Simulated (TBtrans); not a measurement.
# Transmission: Na chain with one bond drawn out by 2.0 Å

The transmission of a Na chain with one bond drawn out by 2.0 Å, at zero bias (LDA in SIESTA and TBtrans, DZP basis). The grey steps count the channels that the perfect lead has open at each energy, the most that could pass. The atoms stand where they were built, without relaxation. Both spins are treated alike.

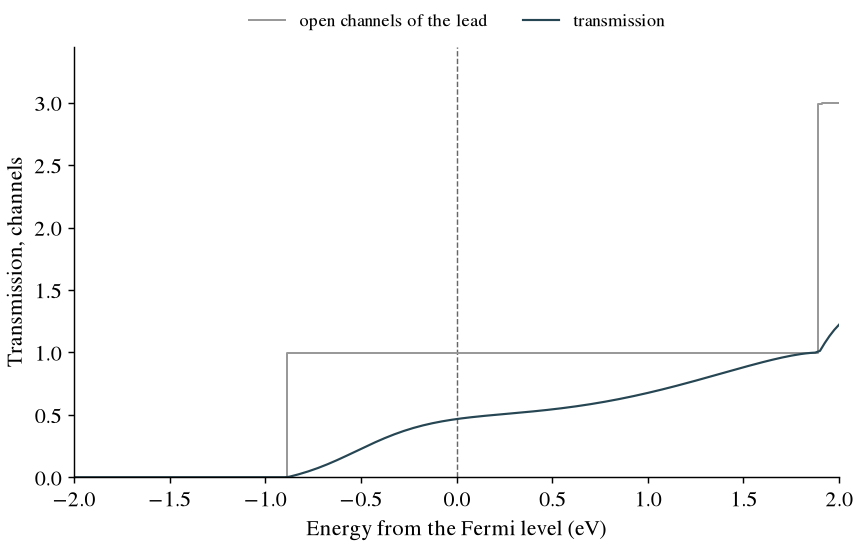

At the Fermi level the lead offers one channel for each spin, of which 0.467 gets through. That makes a conductance of 0.467 G₀ (G₀ = 2e²/h). The leads are straight, evenly spaced chains, which a free chain of such atoms needn't be.

Unless a measurement is named, the values are calculated.

Run time: 0.73 s on 4 MPI ranks of Arm Neoverse V2, shared host (TBtrans, transmission, LDA, Na, 10 atoms, k-mesh 1×1×2, basis DZP, transverse mesh 1×1). The earlier runs whose files it reads are not counted.
